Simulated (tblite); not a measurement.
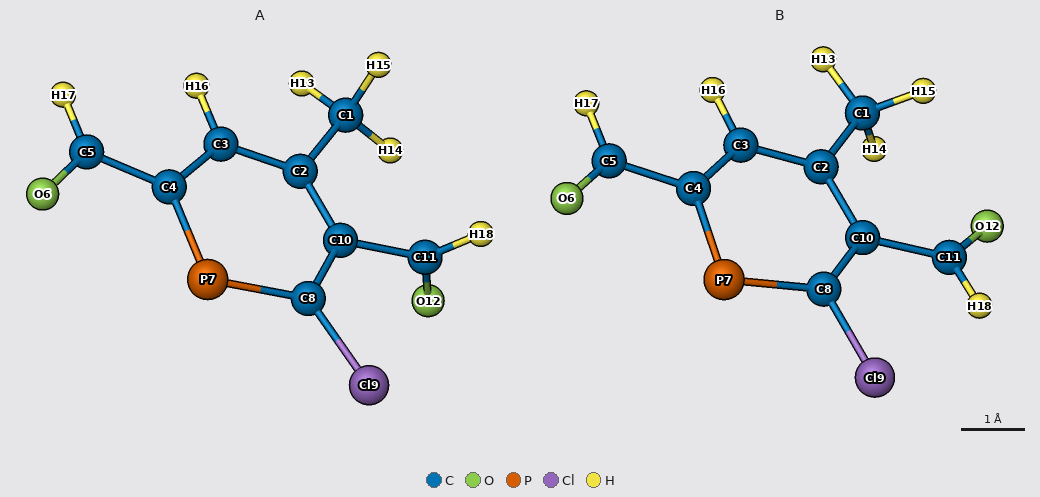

Two geometries of C8H6ClO2P, drawn at one scale. One is the start of a relaxation, the other its converged end. The picture is a ball-and-stick view, seen at a tilt.

These are results of GFN2-xTB geometry optimisation, gas phase in tblite, not measurements. 

> Which geometry has the lower energy?

Structure B is the relaxed one. Over 126 geometry steps the energy falls by 1.104 eV. O12 moves most after the best rigid fit: 1.36 Å. Largest moves by element: O 1.36 Å, H 1.21 Å, Cl 0.32 Å, C 0.18 Å, P 0.16 Å. Among the contacts that change: C11–O12 1.270 → 1.204 Å, C2–C10 1.348 → 1.414 Å, C5–O6 1.260 → 1.206 Å, C1–H15 1.118 → 1.089 Å. Bond angles that change, for instance: P7–C8–Cl9 124.2° → 110.8°, P7–C8–C10 116.5° → 128.8°, C4–P7–C8 109.5° → 97.4°. Groups turn about C10–C11 by about 80°, C1–C2 by about 35°.

The GFN2-xTB geometry optimisation behind this (18 atoms in its input) took 1.2 s of wall time on one thread of Arm Neoverse V2, with a peak memory of 0.18 GiB. The host was shared with other jobs.
